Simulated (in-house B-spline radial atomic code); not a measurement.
# Po⁶⁸⁺: excited configurations in jj coupling

How much energy does it take to promote electrons of Po⁶⁸⁺ to other shells? Each configuration is solved by itself and compared with the reference.

The numbers are computed with in-house B-spline radial atomic code version 1 (Dirac-Hartree-Fock, average of configuration, Fermi nucleus, basis-set limit), except any that are marked as measured or tabulated.

### Step 1. Starting point

| Quantity | Value |
| --- | --- |
| element | polonium (Z = 84) |
| charge | +68 |
| electrons | 16 |
| configuration | 1s2 2s2 2p6 3s2 3p-2 3p+2 |
| Hamiltonian | Dirac-Coulomb |
| nucleus | Fermi, rms radius 5.563 fm |

In configurations, a minus sign after the shell means j = l − 1/2 and a plus sign j = l + 1/2; the count of electrons follows.

Input settings:

```ini
Z = 84
electrons = 16.0
configuration = 1s2 2s2 2p6 3s2 3p-2 3p+2
hamiltonian = dirac
method = hf
spin_polarised = False
nucleus = fermi
rms_radius = 5.5628
mass_number = 209
atomic_mass = 208.982430361
speed_of_light = 137.035999084
```

The reference is known from an earlier run: -16707.299082 hartree in all. Up to eight levels, counted from the top:

```csv
orbital,occupation,energy (eV),<r> (bohr)
1s1/2,2,-99542.8,0.01553
2s1/2,2,-22648.3,0.06395
2p1/2,2,-22018.3,0.05235
2p3/2,4,-19496.8,0.06123
3s1/2,2,-9005.04,0.1570
3p1/2,2,-8768.31,0.1470
3p3/2,2,-8106.70,0.1603
```

### Step 2. Run with 1s2 2s2 2p-2 2p+3 3s2 3p-2 3p+2 3d-1

Changes to the settings of step 1:

```diff
@@ -2,3 +2,3 @@
 electrons = 16.0
-configuration = 1s2 2s2 2p6 3s2 3p-2 3p+2
+configuration = 1s2 2s2 2p-2 2p+3 3s2 3p-2 3p+2 3d-1
 hamiltonian = dirac
```

Main fields of the result record, rounded:

```text
{
  "status": "converged",
  "iterations": 7,
  "energy [hartree]": {"total": -16280.8196521, "kinetic": 19960.3184397, "nuclear": -37510.8803747, "coulomb": 1441.97151894, "exact_exchange": -172.229236035},
  "breit [hartree]": {"gaunt": 23.35686, "retardation": -2.092719, "frequency_dependence": -0.4230152},
  "qed [hartree]": {"self_energy": 22.74694, "uehling": -5.060655, "wichmann_kroll": 0.2404901},
  "total_with_corrections [hartree]": -16242.0212321,
  "orbitals [hartree, bohr; first row names the columns]": [
    ["name", "occ", "eps", "<r>"],
    ["1s1/2", 2.0, -3668.38, 0.015526],
    ["2s1/2", 2.0, -836.93512, 0.063773],
    ["2p1/2", 2.0, -815.98011, 0.052151],
    ["2p3/2", 3.0, -722.37178, 0.060875],
    ["3s1/2", 2.0, -332.33396, 0.15641],
    ["3p1/2", 2.0, -324.27702, 0.14627],
    ["3p3/2", 2.0, -299.186, 0.15975],
    ["3d3/2", 1.0, -289.77761, 0.13574]
  ],
  "sum_r [bohr^k]": {"-1": 446.6291, "1": 1.506137, "2": 0.2170417},
  "energy_minus_base [hartree]": 426.479429,
  "energy_minus_base_with_corrections [hartree]": 425.237212
}
```

It took 0.2 s on 1 thread, shared host.

energy_minus_base is the energy less that of the reference run.

### Step 3. Configuration 1s2 2s2 2p-2 2p+3 3s2 3p-1 3p+3 4s1

Changes to the settings of step 2:

```diff
@@ -2,3 +2,3 @@
 electrons = 16.0
-configuration = 1s2 2s2 2p-2 2p+3 3s2 3p-2 3p+2 3d-1
+configuration = 1s2 2s2 2p-2 2p+3 3s2 3p-1 3p+3 4s1
 hamiltonian = dirac
```

Results of the run:

```text
{
  "status": "converged",
  "iterations": 14,
  "energy [hartree]": {"total": -16142.7399741, "kinetic": 19779.9808557, "nuclear": -37138.6102343, "coulomb": 1383.1981112, "exact_exchange": -167.308706729},
  "breit [hartree]": {"gaunt": 22.93449, "retardation": -2.065847, "frequency_dependence": -0.4593264},
  "qed [hartree]": {"self_energy": 22.88086, "uehling": -5.084024, "wichmann_kroll": 0.2414581},
  "total_with_corrections [hartree]": -16104.261399,
  "orbitals [hartree, bohr; first row names the columns]": [
    ["name", "occ", "eps", "<r>"],
    ["1s1/2", 2.0, -3673.1856, 0.015526],
    ["2s1/2", 2.0, -841.23576, 0.063712],
    ["2p1/2", 2.0, -819.7662, 0.052157],
    ["2p3/2", 3.0, -686.27319, 0.057347],
    ["3s1/2", 2.0, -334.80975, 0.15586],
    ["3p1/2", 1.0, -326.83436, 0.14565],
    ["3p3/2", 3.0, -342.39294, 0.16243],
    ["4s1/2", 1.0, -176.02318, 0.29383]
  ],
  "sum_r [bohr^k]": {"-1": 442.1977, "1": 1.673303, "2": 0.2962785},
  "energy_minus_base [hartree]": 564.559107,
  "energy_minus_base_with_corrections [hartree]": 562.997045
}
```

It took 0.33 s on 1 thread, shared host.

### Step 4. Run with 1s2 2s2 2p6 3s1 3p-2 3p+2 4d+1

Changes to the settings of step 3:

```diff
@@ -2,3 +2,3 @@
 electrons = 16.0
-configuration = 1s2 2s2 2p-2 2p+3 3s2 3p-1 3p+3 4s1
+configuration = 1s2 2s2 2p6 3s1 3p-2 3p+2 4d+1
 hamiltonian = dirac
```

Results of the run:

```text
{
  "status": "converged",
  "iterations": 7,
  "energy [hartree]": {"total": -16531.9634829, "kinetic": 20135.5488322, "nuclear": -37969.9125772, "coulomb": 1483.75099343, "exact_exchange": -181.35073133},
  "breit [hartree]": {"gaunt": 24.43775, "retardation": -2.264495, "frequency_dependence": -0.5582019},
  "qed [hartree]": {"self_energy": 22.51937, "uehling": -4.973761, "wichmann_kroll": 0.23661},
  "total_with_corrections [hartree]": -16492.5358758,
  "orbitals [hartree, bohr; first row names the columns]": [
    ["name", "occ", "eps", "<r>"],
    ["1s1/2", 2.0, -3661.9713, 0.015533],
    ["2s1/2", 2.0, -834.88888, 0.063967],
    ["2p1/2", 2.0, -812.1121, 0.052313],
    ["2p3/2", 4.0, -719.35397, 0.061193],
    ["3s1/2", 1.0, -332.86823, 0.15657],
    ["3p1/2", 2.0, -323.67066, 0.14665],
    ["3p3/2", 2.0, -299.21283, 0.15991],
    ["4d5/2", 1.0, -155.56758, 0.28863]
  ],
  "sum_r [bohr^k]": {"-1": 452.0924, "1": 1.566708, "2": 0.2684382},
  "energy_minus_base [hartree]": 175.335599,
  "energy_minus_base_with_corrections [hartree]": 174.722568
}
```

Wall time 0.22 s (1 thread, shared host).

### Step 5. 1s2 2s2 2p6 3s1 3p+4 5p+1

Changes to the settings of step 4:

```diff
@@ -2,3 +2,3 @@
 electrons = 16.0
-configuration = 1s2 2s2 2p6 3s1 3p-2 3p+2 4d+1
+configuration = 1s2 2s2 2p6 3s1 3p+4 5p+1
 hamiltonian = dirac
```

Results of the run:

```text
{
  "status": "converged",
  "iterations": 7,
  "energy [hartree]": {"total": -16429.306938, "kinetic": 19906.6363429, "nuclear": -37600.8831321, "coulomb": 1448.67130535, "exact_exchange": -183.731454065},
  "breit [hartree]": {"gaunt": 23.99976, "retardation": -2.265357, "frequency_dependence": -0.6483205},
  "qed [hartree]": {"self_energy": 22.54571, "uehling": -4.952888, "wichmann_kroll": 0.2354737},
  "total_with_corrections [hartree]": -16390.3617877,
  "orbitals [hartree, bohr; first row names the columns]": [
    ["name", "occ", "eps", "<r>"],
    ["1s1/2", 2.0, -3665.7132, 0.015531],
    ["2s1/2", 2.0, -837.58159, 0.063925],
    ["2p1/2", 2.0, -814.13956, 0.052367],
    ["2p3/2", 4.0, -722.36486, 0.061082],
    ["3s1/2", 1.0, -334.67545, 0.15637],
    ["3p3/2", 4.0, -300.80588, 0.15962],
    ["5p3/2", 1.0, -102.14008, 0.492]
  ],
  "sum_r [bohr^k]": {"-1": 447.699, "1": 1.794818, "2": 0.4542791},
  "energy_minus_base [hartree]": 277.992144,
  "energy_minus_base_with_corrections [hartree]": 276.896656
}
```

Wall time 0.17 s (1 thread, shared host).

### Step 6. 1s2 2s2 2p-2 2p+3 3s2 3p+4 7d-1

Changes to the settings of step 5:

```diff
@@ -2,3 +2,3 @@
 electrons = 16.0
-configuration = 1s2 2s2 2p6 3s1 3p+4 5p+1
+configuration = 1s2 2s2 2p-2 2p+3 3s2 3p+4 7d-1
 hamiltonian = dirac
```

Results of the run:

```text
{
  "status": "converged",
  "iterations": 7,
  "energy [hartree]": {"total": -15991.3990074, "kinetic": 19531.0538179, "nuclear": -36692.7143865, "coulomb": 1341.74631349, "exact_exchange": -171.484752322},
  "breit [hartree]": {"gaunt": 22.59274, "retardation": -2.045516, "frequency_dependence": -0.5098185},
  "qed [hartree]": {"self_energy": 22.78204, "uehling": -5.041865, "wichmann_kroll": 0.239443},
  "total_with_corrections [hartree]": -15953.3510912,
  "orbitals [hartree, bohr; first row names the columns]": [
    ["name", "occ", "eps", "<r>"],
    ["1s1/2", 2.0, -3677.467, 0.015524],
    ["2s1/2", 2.0, -844.47407, 0.063687],
    ["2p1/2", 2.0, -822.80707, 0.052148],
    ["2p3/2", 3.0, -730.32836, 0.06105],
    ["3s1/2", 2.0, -337.26588, 0.15572],
    ["3p3/2", 4.0, -303.91679, 0.15855],
    ["7d3/2", 1.0, -50.45722, 0.9812]
  ],
  "sum_r [bohr^k]": {"-1": 436.8888, "1": 2.372685, "2": 1.286252},
  "energy_minus_base [hartree]": 715.900074,
  "energy_minus_base_with_corrections [hartree]": 713.907353
}
```

It took 0.22 s on 1 thread, shared host.

### Step 7. 1s2 2s2 2p6 3s2 3p-1 3p+3

Changes to the settings of step 6:

```diff
@@ -2,3 +2,3 @@
 electrons = 16.0
-configuration = 1s2 2s2 2p-2 2p+3 3s2 3p+4 7d-1
+configuration = 1s2 2s2 2p6 3s2 3p-1 3p+3
 hamiltonian = dirac
```

Results of the run:

```text
{
  "status": "converged",
  "iterations": 7,
  "energy [hartree]": {"total": -16683.1309533, "kinetic": 20302.6238892, "nuclear": -38318.129326, "coulomb": 1520.6084073, "exact_exchange": -188.233923768},
  "breit [hartree]": {"gaunt": 24.53334, "retardation": -2.293105, "frequency_dependence": -0.5935496},
  "qed [hartree]": {"self_energy": 22.90287, "uehling": -5.044122, "wichmann_kroll": 0.2397189},
  "total_with_corrections [hartree]": -16643.3546587,
  "orbitals [hartree, bohr; first row names the columns]": [
    ["name", "occ", "eps", "<r>"],
    ["1s1/2", 2.0, -3659.1974, 0.015532],
    ["2s1/2", 2.0, -832.83511, 0.063933],
    ["2p1/2", 2.0, -809.33883, 0.052399],
    ["2p3/2", 4.0, -717.18328, 0.061211],
    ["3s1/2", 2.0, -331.16889, 0.15693],
    ["3p1/2", 1.0, -322.78359, 0.14688],
    ["3p3/2", 3.0, -298.05308, 0.1602]
  ],
  "sum_r [bohr^k]": {"-1": 456.239, "1": 1.449929, "2": 0.2062866},
  "energy_minus_base [hartree]": 24.1681283,
  "energy_minus_base_with_corrections [hartree]": 23.9037855
}
```

Wall time 0.15 s (1 thread, shared host).

### Step 8. Run with 1s2 2s2 2p6 3s2 3p+4

Changes to the settings of step 7:

```diff
@@ -2,3 +2,3 @@
 electrons = 16.0
-configuration = 1s2 2s2 2p6 3s2 3p-1 3p+3
+configuration = 1s2 2s2 2p6 3s2 3p+4
 hamiltonian = dirac
```

Results of the run:

```text
{
  "status": "converged",
  "iterations": 7,
  "energy [hartree]": {"total": -16658.5473178, "kinetic": 20214.3158646, "nuclear": -38197.9895986, "coulomb": 1518.5170204, "exact_exchange": -193.390604199},
  "breit [hartree]": {"gaunt": 24.33048, "retardation": -2.295268, "frequency_dependence": -0.6353355},
  "qed [hartree]": {"self_energy": 22.91176, "uehling": -5.033585, "wichmann_kroll": 0.2391434},
  "total_with_corrections [hartree]": -16618.9987763,
  "orbitals [hartree, bohr; first row names the columns]": [
    ["name", "occ", "eps", "<r>"],
    ["1s1/2", 2.0, -3660.2723, 0.015531],
    ["2s1/2", 2.0, -833.36592, 0.063915],
    ["2p1/2", 2.0, -809.52296, 0.052405],
    ["2p3/2", 4.0, -717.8784, 0.061136],
    ["3s1/2", 2.0, -331.40998, 0.15689],
    ["3p3/2", 4.0, -298.19126, 0.16018]
  ],
  "sum_r [bohr^k]": {"-1": 454.8086, "1": 1.462768, "2": 0.2107036},
  "energy_minus_base [hartree]": 48.7517638,
  "energy_minus_base_with_corrections [hartree]": 48.2596679
}
```

It took 0.13 s on 1 thread, shared host.

### Step 9. Energies above the reference

| net move | configuration | energy above the reference (eV) | with Breit, QED, recoil (eV) | largest <r> (bohr) |
| --- | --- | --- | --- | --- |
| 3p1/2 → 3p3/2 | 1s2 2s2 2p6 3s2 3p-1 3p+3 | 657.65 | 650.46 | 0.160 |
| 2×3p1/2 → 2×3p3/2 | 1s2 2s2 2p6 3s2 3p+4 | 1326.60 | 1313.21 | 0.160 |
| 3s → 4d5/2 | 1s2 2s2 2p6 3s1 3p-2 3p+2 4d+1 | 4771.12 | 4754.44 | 0.289 |
| 2×3p1/2, 3s → 2×3p3/2, 5p3/2 | 1s2 2s2 2p6 3s1 3p+4 5p+1 | 7564.55 | 7534.74 | 0.492 |
| 2p3/2 → 3d3/2 | 1s2 2s2 2p-2 2p+3 3s2 3p-2 3p+2 3d-1 | 11605.1 | 11571.3 | 0.160 |
| 2p3/2, 3p1/2 → 3p3/2, 4s | 1s2 2s2 2p-2 2p+3 3s2 3p-1 3p+3 4s1 | 15362.4 | 15319.9 | 0.294 |
| 2p3/2, 2×3p1/2 → 2×3p3/2, 7d3/2 | 1s2 2s2 2p-2 2p+3 3s2 3p+4 7d-1 | 19480.6 | 19426.4 | 0.981 |

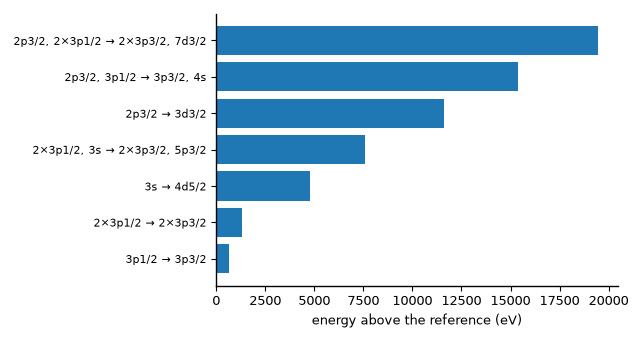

Energy of each configuration above the reference.

**Reading.** The lowest of them is 3p1/2 → 3p3/2 at 657.65 eV and the highest 2p3/2, 2×3p1/2 → 2×3p3/2, 7d3/2 at 19480.6 eV. 3 of them lie more than 2 % above the ionisation threshold that Koopmans' theorem gives (8106.70 eV), where such states can decay by emitting an electron. Two partly filled shells share a symmetry and can mix in the average, which may lower the energy, for: 2p3/2 → 3d3/2; 2p3/2, 3p1/2 → 3p3/2, 4s. These are averages over configurations, without correlation, not spectroscopic levels.
